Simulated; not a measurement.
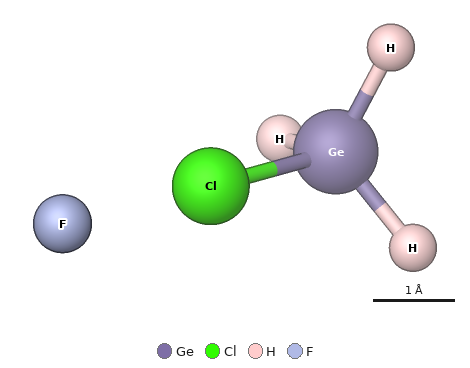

*The structure as given in the input (ball-and-stick view, seen at a tilt). Sticks mark near contacts.*

Bond lengths as drawn: Cl–Ge 2.18 Å and Ge–H 1.53 Å.

# Molecular dynamics of GeH₃ClF (part 1 of 3)

The run: molecular dynamics of GeH₃ClF, multiplicity 2. Method and program: UKS PBE0-D4/def2-SVP.

It belongs to a series of runs on one base structure; here: dynamics from the highest image of the converged band.

**Input**
```yaml
crystal:
  periodic: [false, false, false]
  atoms:
    - { symbol: Ge, position_ang: [0.050162, -0.000277, -0.054395] }
    - { symbol: Cl, position_ang: [-0.062212, -0.026654, 2.117614] }
    - { symbol: H, position_ang: [1.5387, 0.004448, -0.420235] }
    - { symbol: H, position_ang: [-0.661219, 1.27262, -0.528225] }
    - { symbol: H, position_ang: [-0.658043, -1.268617, -0.544665] }
    - { symbol: F, position_ang: [-0.20579, 0.018481, 4.621306] }
magnetization:
  spin_polarized: true
  initial_magnetization: 1
basis:
  gaussian: { orbitals: def2-SVP }
hamiltonian:
  xc: pbe0
  dispersion: d4
md:
  timestep: 0.5
  n_steps: 172
  ensemble: nve
  temperature: 100.0
  initial_velocities: maxwell_boltzmann
  seed: 6298
```

Launched with:
```bash
dft run input.yaml --threads 2 --pin off --max-ram 3072MiB --backend cpu --events-out ev --progress --plain --runs-dir out
```

**What the program printed**
```
Engine: dft, aarch64-unknown-linux-gnu
Functional definition: PBE0
  parameter a = 0.25
  parameter kappa = 0.804
  parameter beta = 0.06672455060314922
  exchange = (1 - a)*pbe_x(kappa = kappa, mu = beta*pi^2/3) + a*exact_x
  correlation = pbe_c(beta = beta)
816 factors; integrals over basis functions are off by at most 3.6e-4 eV
mean field evaluation 1: about -71767.8803 eV, gradient 3.7e1 eV
mean field evaluation 2: about -71423.2652 eV, gradient 1.2e2 eV
mean field evaluation 4: about -71768.8349 eV, gradient 3.0e1 eV
mean field evaluation 8: about -71776.6866 eV, gradient 8.2e0 eV
mean field evaluation 16: about -71776.9628 eV, gradient 1.0e-1 eV
mean field evaluation 32: about -71777.1472 eV, gradient 1.2e-5 eV
mean field -71777.14719070 eV, -2637.7615069604 hartree, gradient 5.4e-7 eV, S^2 0.751617; 4 other end points of the search recorded, 0 dependent functions left out
the calculation of the forces begins
reference -71777.14721077 eV, -2637.7615076980 hartree; 31, 30 occupied and 48, 49 virtual orbitals, 816 factors
md step     0: t =     0.00 fs  T =   100.0 K  F+E_penalty+E_count = -71777.22023202 eV  E_kin = 0.051704 eV  conserved = -71777.16852802 eV  (182 SCF iters)
these checks for a lower state are left out or cut short: starts, cluster_reference, orbital_swaps, neighbouring_geometries, increment
816 factors; integrals over basis functions are off by at most 3.6e-4 eV
mean field evaluation 64: about -71777.1462 eV, gradient 6.2e-6 eV
mean field -71777.14616472 eV, -2637.7614692562 hartree, gradient 3.3e-7 eV, S^2 0.751617; 0 other end points of the search recorded, 0 dependent functions left out
the calculation of the forces begins
reference -71777.14618479 eV, -2637.7614699938 hartree; 31, 30 occupied and 48, 49 virtual orbitals, 816 factors
md step     1: t =     0.50 fs  T =    98.1 K  F+E_penalty+E_count = -71777.21921231 eV  E_kin = 0.050698 eV  conserved = -71777.16851473 eV  (93 SCF iters)
[... from here on the SCF iterations and repeated set-up lines of each step are left out, up to the last step ...]
md step     2: t =     1.00 fs  T =    92.7 K  F+E_penalty+E_count = -71777.21642329 eV  E_kin = 0.047938 eV  conserved = -71777.16848503 eV  (92 SCF iters)
md step     3: t =     1.50 fs  T =    84.9 K  F+E_penalty+E_count = -71777.21232192 eV  E_kin = 0.043877 eV  conserved = -71777.16844470 eV  (90 SCF iters)
md step     4: t =     2.00 fs  T =    75.7 K  F+E_penalty+E_count = -71777.20753932 eV  E_kin = 0.039139 eV  conserved = -71777.16840013 eV  (90 SCF iters)
md step     5: t =     2.50 fs  T =    66.6 K  F+E_penalty+E_count = -71777.20277614 eV  E_kin = 0.034418 eV  conserved = -71777.16835813 eV  (92 SCF iters)
md step     6: t =     3.00 fs  T =    58.7 K  F+E_penalty+E_count = -71777.19869567 eV  E_kin = 0.030371 eV  conserved = -71777.16832452 eV  (91 SCF iters)
md step     7: t =     3.50 fs  T =    53.2 K  F+E_penalty+E_count = -71777.19583031 eV  E_kin = 0.027527 eV  conserved = -71777.16830367 eV  (91 SCF iters)
md step     8: t =     4.00 fs  T =    50.7 K  F+E_penalty+E_count = -71777.19451120 eV  E_kin = 0.026213 eV  conserved = -71777.16829806 eV  (99 SCF iters)
md step     9: t =     4.50 fs  T =    51.3 K  F+E_penalty+E_count = -71777.19482792 eV  E_kin = 0.026520 eV  conserved = -71777.16830809 eV  (96 SCF iters)
md step    10: t =     5.00 fs  T =    54.7 K  F+E_penalty+E_count = -71777.19662141 eV  E_kin = 0.028289 eV  conserved = -71777.16833218 eV  (101 SCF iters)
md step    11: t =     5.50 fs  T =    60.2 K  F+E_penalty+E_count = -71777.19950961 eV  E_kin = 0.031143 eV  conserved = -71777.16836694 eV  (90 SCF iters)
md step    12: t =     6.00 fs  T =    66.8 K  F+E_penalty+E_count = -71777.20294195 eV  E_kin = 0.034534 eV  conserved = -71777.16840757 eV  (92 SCF iters)
md step    13: t =     6.50 fs  T =    73.2 K  F+E_penalty+E_count = -71777.20627667 eV  E_kin = 0.037828 eV  conserved = -71777.16844820 eV  (94 SCF iters)
md step    14: t =     7.00 fs  T =    78.1 K  F+E_penalty+E_count = -71777.20887374 eV  E_kin = 0.040391 eV  conserved = -71777.16848309 eV  (90 SCF iters)
md step    15: t =     7.50 fs  T =    80.6 K  F+E_penalty+E_count = -71777.21019128 eV  E_kin = 0.041685 eV  conserved = -71777.16850621 eV  (91 SCF iters)
md step    16: t =     8.00 fs  T =    80.0 K  F+E_penalty+E_count = -71777.20987793 eV  E_kin = 0.041365 eV  conserved = -71777.16851300 eV  (91 SCF iters)
md step    17: t =     8.50 fs  T =    76.1 K  F+E_penalty+E_count = -71777.20784443 eV  E_kin = 0.039344 eV  conserved = -71777.16850088 eV  (93 SCF iters)
md step    18: t =     9.00 fs  T =    69.3 K  F+E_penalty+E_count = -71777.20430169 eV  E_kin = 0.035831 eV  conserved = -71777.16847031 eV  (95 SCF iters)
md step    19: t =     9.50 fs  T =    60.6 K  F+E_penalty+E_count = -71777.19975074 eV  E_kin = 0.031325 eV  conserved = -71777.16842538 eV  (90 SCF iters)
md step    20: t =    10.00 fs  T =    51.3 K  F+E_penalty+E_count = -71777.19491628 eV  E_kin = 0.026543 eV  conserved = -71777.16837345 eV  (90 SCF iters)
md step    21: t =    10.50 fs  T =    43.1 K  F+E_penalty+E_count = -71777.19062705 eV  E_kin = 0.022303 eV  conserved = -71777.16832442 eV  (93 SCF iters)
md step    22: t =    11.00 fs  T =    37.5 K  F+E_penalty+E_count = -71777.18765993 eV  E_kin = 0.019371 eV  conserved = -71777.16828866 eV  (90 SCF iters)
md step    23: t =    11.50 fs  T =    35.4 K  F+E_penalty+E_count = -71777.18657959 eV  E_kin = 0.018305 eV  conserved = -71777.16827417 eV  (50 SCF iters)
md step    24: t =    12.00 fs  T =    37.4 K  F+E_penalty+E_count = -71777.18761413 eV  E_kin = 0.019330 eV  conserved = -71777.16828451 eV  (50 SCF iters)
md step    25: t =    12.50 fs  T =    43.1 K  F+E_penalty+E_count = -71777.19060039 eV  E_kin = 0.022283 eV  conserved = -71777.16831769 eV  (87 SCF iters)
md step    26: t =    13.00 fs  T =    51.5 K  F+E_penalty+E_count = -71777.19501540 eV  E_kin = 0.026649 eV  conserved = -71777.16836650 eV  (55 SCF iters)
md step    27: t =    13.50 fs  T =    61.2 K  F+E_penalty+E_count = -71777.20008686 eV  E_kin = 0.031666 eV  conserved = -71777.16842075 eV  (91 SCF iters)
md step    28: t =    14.00 fs  T =    70.6 K  F+E_penalty+E_count = -71777.20495230 eV  E_kin = 0.036483 eV  conserved = -71777.16846978 eV  (91 SCF iters)
md step    29: t =    14.50 fs  T =    78.0 K  F+E_penalty+E_count = -71777.20882672 eV  E_kin = 0.040322 eV  conserved = -71777.16850472 eV  (92 SCF iters)
md step    30: t =    15.00 fs  T =    82.4 K  F+E_penalty+E_count = -71777.21114175 eV  E_kin = 0.042621 eV  conserved = -71777.16852048 eV  (90 SCF iters)
md step    31: t =    15.50 fs  T =    83.4 K  F+E_penalty+E_count = -71777.21163015 eV  E_kin = 0.043114 eV  conserved = -71777.16851577 eV  (56 SCF iters)
md step    32: t =    16.00 fs  T =    81.0 K  F+E_penalty+E_count = -71777.21034852 eV  E_kin = 0.041856 eV  conserved = -71777.16849289 eV  (54 SCF iters)
md step    33: t =    16.50 fs  T =    75.8 K  F+E_penalty+E_count = -71777.20764289 eV  E_kin = 0.039186 eV  conserved = -71777.16845679 eV  (56 SCF iters)
md step    34: t =    17.00 fs  T =    69.0 K  F+E_penalty+E_count = -71777.20407205 eV  E_kin = 0.035658 eV  conserved = -71777.16841417 eV  (93 SCF iters)
md step    35: t =    17.50 fs  T =    61.8 K  F+E_penalty+E_count = -71777.20030516 eV  E_kin = 0.031934 eV  conserved = -71777.16837151 eV  (55 SCF iters)
md step    36: t =    18.00 fs  T =    55.5 K  F+E_penalty+E_count = -71777.19701438 eV  E_kin = 0.028679 eV  conserved = -71777.16833519 eV  (54 SCF iters)
md step    37: t =    18.50 fs  T =    51.2 K  F+E_penalty+E_count = -71777.19477406 eV  E_kin = 0.026464 eV  conserved = -71777.16831019 eV  (92 SCF iters)
md step    38: t =    19.00 fs  T =    49.7 K  F+E_penalty+E_count = -71777.19398093 eV  E_kin = 0.025681 eV  conserved = -71777.16829966 eV  (93 SCF iters)
md step    39: t =    19.50 fs  T =    51.2 K  F+E_penalty+E_count = -71777.19480258 eV  E_kin = 0.026498 eV  conserved = -71777.16830475 eV  (87 SCF iters)
md step    40: t =    20.00 fs  T =    55.8 K  F+E_penalty+E_count = -71777.19715858 eV  E_kin = 0.028834 eV  conserved = -71777.16832453 eV  (91 SCF iters)
md step    41: t =    20.50 fs  T =    62.6 K  F+E_penalty+E_count = -71777.20073480 eV  E_kin = 0.032379 eV  conserved = -71777.16835625 eV  (105 SCF iters)
md step    42: t =    21.00 fs  T =    70.8 K  F+E_penalty+E_count = -71777.20502788 eV  E_kin = 0.036632 eV  conserved = -71777.16839561 eV  (92 SCF iters)
md step    43: t =    21.50 fs  T =    79.3 K  F+E_penalty+E_count = -71777.20941436 eV  E_kin = 0.040977 eV  conserved = -71777.16843725 eV  (96 SCF iters)
md step    44: t =    22.00 fs  T =    86.6 K  F+E_penalty+E_count = -71777.21323694 eV  E_kin = 0.044762 eV  conserved = -71777.16847511 eV  (92 SCF iters)
md step    45: t =    22.50 fs  T =    91.7 K  F+E_penalty+E_count = -71777.21589992 eV  E_kin = 0.047396 eV  conserved = -71777.16850373 eV  (92 SCF iters)
md step    46: t =    23.00 fs  T =    93.7 K  F+E_penalty+E_count = -71777.21696109 eV  E_kin = 0.048443 eV  conserved = -71777.16851778 eV  (98 SCF iters)
md step    47: t =    23.50 fs  T =    92.3 K  F+E_penalty+E_count = -71777.21621202 eV  E_kin = 0.047698 eV  conserved = -71777.16851395 eV  (93 SCF iters)
md step    48: t =    24.00 fs  T =    87.5 K  F+E_penalty+E_count = -71777.21372960 eV  E_kin = 0.045238 eV  conserved = -71777.16849135 eV  (92 SCF iters)
md step    49: t =    24.50 fs  T =    80.1 K  F+E_penalty+E_count = -71777.20988718 eV  E_kin = 0.041435 eV  conserved = -71777.16845247 eV  (92 SCF iters)
md step    50: t =    25.00 fs  T =    71.4 K  F+E_penalty+E_count = -71777.20531328 eV  E_kin = 0.036910 eV  conserved = -71777.16840309 eV  (93 SCF iters)
md step    51: t =    25.50 fs  T =    62.8 K  F+E_penalty+E_count = -71777.20079641 eV  E_kin = 0.032444 eV  conserved = -71777.16835214 eV  (92 SCF iters)
md step    52: t =    26.00 fs  T =    55.8 K  F+E_penalty+E_count = -71777.19714511 eV  E_kin = 0.028835 eV  conserved = -71777.16830970 eV  (114 SCF iters)
md step    53: t =    26.50 fs  T =    51.7 K  F+E_penalty+E_count = -71777.19502947 eV  E_kin = 0.026745 eV  conserved = -71777.16828491 eV  (95 SCF iters)
md step    54: t =    27.00 fs  T =    51.4 K  F+E_penalty+E_count = -71777.19483993 eV  E_kin = 0.026557 eV  conserved = -71777.16828336 eV  (54 SCF iters)
md step    55: t =    27.50 fs  T =    54.7 K  F+E_penalty+E_count = -71777.19660053 eV  E_kin = 0.028295 eV  conserved = -71777.16830556 eV  (53 SCF iters)
md step    56: t =    28.00 fs  T =    61.1 K  F+E_penalty+E_count = -71777.19996153 eV  E_kin = 0.031615 eV  conserved = -71777.16834663 eV  (93 SCF iters)
md step    57: t =    28.50 fs  T =    69.4 K  F+E_penalty+E_count = -71777.20427489 eV  E_kin = 0.035877 eV  conserved = -71777.16839769 eV  (90 SCF iters)
md step    58: t =    29.00 fs  T =    77.9 K  F+E_penalty+E_count = -71777.20873220 eV  E_kin = 0.040284 eV  conserved = -71777.16844813 eV  (90 SCF iters)
md step    59: t =    29.50 fs  T =    85.2 K  F+E_penalty+E_count = -71777.21252953 eV  E_kin = 0.044041 eV  conserved = -71777.16848831 eV  (90 SCF iters)
md step    60: t =    30.00 fs  T =    90.0 K  F+E_penalty+E_count = -71777.21501948 eV  E_kin = 0.046508 eV  conserved = -71777.16851153 eV  (91 SCF iters)
md step    61: t =    30.50 fs  T =    91.5 K  F+E_penalty+E_count = -71777.21581944 eV  E_kin = 0.047305 eV  conserved = -71777.16851475 eV  (114 SCF iters)
md step    62: t =    31.00 fs  T =    89.7 K  F+E_penalty+E_count = -71777.21486103 eV  E_kin = 0.046362 eV  conserved = -71777.16849885 eV  (93 SCF iters)
md step    63: t =    31.50 fs  T =    84.9 K  F+E_penalty+E_count = -71777.21237938 eV  E_kin = 0.043912 eV  conserved = -71777.16846773 eV  (97 SCF iters)
md step    64: t =    32.00 fs  T =    78.2 K  F+E_penalty+E_count = -71777.20885336 eV  E_kin = 0.040426 eV  conserved = -71777.16842744 eV  (91 SCF iters)
md step    65: t =    32.50 fs  T =    70.6 K  F+E_penalty+E_count = -71777.20491276 eV  E_kin = 0.036528 eV  conserved = -71777.16838448 eV  (107 SCF iters)
md step    66: t =    33.00 fs  T =    63.6 K  F+E_penalty+E_count = -71777.20123223 eV  E_kin = 0.032887 eV  conserved = -71777.16834553 eV  (98 SCF iters)
md step    67: t =    33.50 fs  T =    58.2 K  F+E_penalty+E_count = -71777.19842613 eV  E_kin = 0.030110 eV  conserved = -71777.16831612 eV  (53 SCF iters)
md step    68: t =    34.00 fs  T =    55.4 K  F+E_penalty+E_count = -71777.19695994 eV  E_kin = 0.028660 eV  conserved = -71777.16830014 eV  (94 SCF iters)
md step    69: t =    34.50 fs  T =    55.7 K  F+E_penalty+E_count = -71777.19708718 eV  E_kin = 0.028788 eV  conserved = -71777.16829953 eV  (58 SCF iters)
md step    70: t =    35.00 fs  T =    59.0 K  F+E_penalty+E_count = -71777.19881807 eV  E_kin = 0.030504 eV  conserved = -71777.16831412 eV  (97 SCF iters)
md step    71: t =    35.50 fs  T =    64.9 K  F+E_penalty+E_count = -71777.20192144 eV  E_kin = 0.033580 eV  conserved = -71777.16834182 eV  (51 SCF iters)
md step    72: t =    36.00 fs  T =    72.7 K  F+E_penalty+E_count = -71777.20595818 eV  E_kin = 0.037579 eV  conserved = -71777.16837891 eV  (89 SCF iters)
md step    73: t =    36.50 fs  T =    81.1 K  F+E_penalty+E_count = -71777.21034142 eV  E_kin = 0.041921 eV  conserved = -71777.16842041 eV  (94 SCF iters)
md step    74: t =    37.00 fs  T =    88.9 K  F+E_penalty+E_count = -71777.21441639 eV  E_kin = 0.045956 eV  conserved = -71777.16846048 eV  (90 SCF iters)
md step    75: t =    37.50 fs  T =    94.9 K  F+E_penalty+E_count = -71777.21755290 eV  E_kin = 0.049059 eV  conserved = -71777.16849359 eV  (94 SCF iters)
md step    76: t =    38.00 fs  T =    98.1 K  F+E_penalty+E_count = -71777.21923846 eV  E_kin = 0.050724 eV  conserved = -71777.16851404 eV  (94 SCF iters)
md step    77: t =    38.50 fs  T =    98.0 K  F+E_penalty+E_count = -71777.21916487 eV  E_kin = 0.050647 eV  conserved = -71777.16851774 eV  (93 SCF iters)
md step    78: t =    39.00 fs  T =    94.4 K  F+E_penalty+E_count = -71777.21729230 eV  E_kin = 0.048790 eV  conserved = -71777.16850269 eV  (90 SCF iters)
md step    79: t =    39.50 fs  T =    87.8 K  F+E_penalty+E_count = -71777.21387842 eV  E_kin = 0.045408 eV  conserved = -71777.16846996 eV  (90 SCF iters)
md step    80: t =    40.00 fs  T =    79.4 K  F+E_penalty+E_count = -71777.20945903 eV  E_kin = 0.041035 eV  conserved = -71777.16842395 eV  (91 SCF iters)
md step    81: t =    40.50 fs  T =    70.4 K  F+E_penalty+E_count = -71777.20477418 eV  E_kin = 0.036402 eV  conserved = -71777.16837258 eV  (90 SCF iters)
md step    82: t =    41.00 fs  T =    62.5 K  F+E_penalty+E_count = -71777.20064296 eV  E_kin = 0.032317 eV  conserved = -71777.16832568 eV  (93 SCF iters)
md step    83: t =    41.50 fs  T =    57.1 K  F+E_penalty+E_count = -71777.19780786 eV  E_kin = 0.029515 eV  conserved = -71777.16829327 eV  (89 SCF iters)
md step    84: t =    42.00 fs  T =    55.1 K  F+E_penalty+E_count = -71777.19678041 eV  E_kin = 0.028498 eV  conserved = -71777.16828260 eV  (50 SCF iters)
md step    85: t =    42.50 fs  T =    56.9 K  F+E_penalty+E_count = -71777.19772840 eV  E_kin = 0.029432 eV  conserved = -71777.16829631 eV  (51 SCF iters)
md step    86: t =    43.00 fs  T =    62.1 K  F+E_penalty+E_count = -71777.20043574 eV  E_kin = 0.032104 eV  conserved = -71777.16833148 eV  (109 SCF iters)
md step    87: t =    43.50 fs  T =    69.6 K  F+E_penalty+E_count = -71777.20434805 eV  E_kin = 0.035968 eV  conserved = -71777.16838030 eV  (53 SCF iters)
md step    88: t =    44.00 fs  T =    77.9 K  F+E_penalty+E_count = -71777.20869293 eV  E_kin = 0.040261 eV  conserved = -71777.16843236 eV  (97 SCF iters)
md step    89: t =    44.50 fs  T =    85.4 K  F+E_penalty+E_count = -71777.21264235 eV  E_kin = 0.044165 eV  conserved = -71777.16847725 eV  (92 SCF iters)
md step    90: t =    45.00 fs  T =    90.8 K  F+E_penalty+E_count = -71777.21547664 eV  E_kin = 0.046970 eV  conserved = -71777.16850669 eV  (90 SCF iters)
md step    91: t =    45.50 fs  T =    93.2 K  F+E_penalty+E_count = -71777.21671461 eV  E_kin = 0.048198 eV  conserved = -71777.16851634 eV  (107 SCF iters)
md step    92: t =    46.00 fs  T =    92.2 K  F+E_penalty+E_count = -71777.21618587 eV  E_kin = 0.047680 eV  conserved = -71777.16850572 eV  (107 SCF iters)
md step    93: t =    46.50 fs  T =    88.1 K  F+E_penalty+E_count = -71777.21404058 eV  E_kin = 0.045563 eV  conserved = -71777.16847792 eV  (94 SCF iters)
md step    94: t =    47.00 fs  T =    81.7 K  F+E_penalty+E_count = -71777.21070319 eV  E_kin = 0.042265 eV  conserved = -71777.16843843 eV  (90 SCF iters)
md step    95: t =    47.50 fs  T =    74.3 K  F+E_penalty+E_count = -71777.20678657 eV  E_kin = 0.038392 eV  conserved = -71777.16839433 eV  (89 SCF iters)
md step    96: t =    48.00 fs  T =    67.0 K  F+E_penalty+E_count = -71777.20298383 eV  E_kin = 0.034632 eV  conserved = -71777.16835218 eV  (91 SCF iters)
md step    97: t =    48.50 fs  T =    61.2 K  F+E_penalty+E_count = -71777.19995911 eV  E_kin = 0.031641 eV  conserved = -71777.16831825 eV  (91 SCF iters)
```

Time and hardware: the PBE0-D4/def2-SVP dynamics run behind this (6 atoms in its input) took 12 min (wall time) on 2 threads of Arm Neoverse V2, with a peak memory of 0.26 GiB. The host was shared, and the program was a development build.
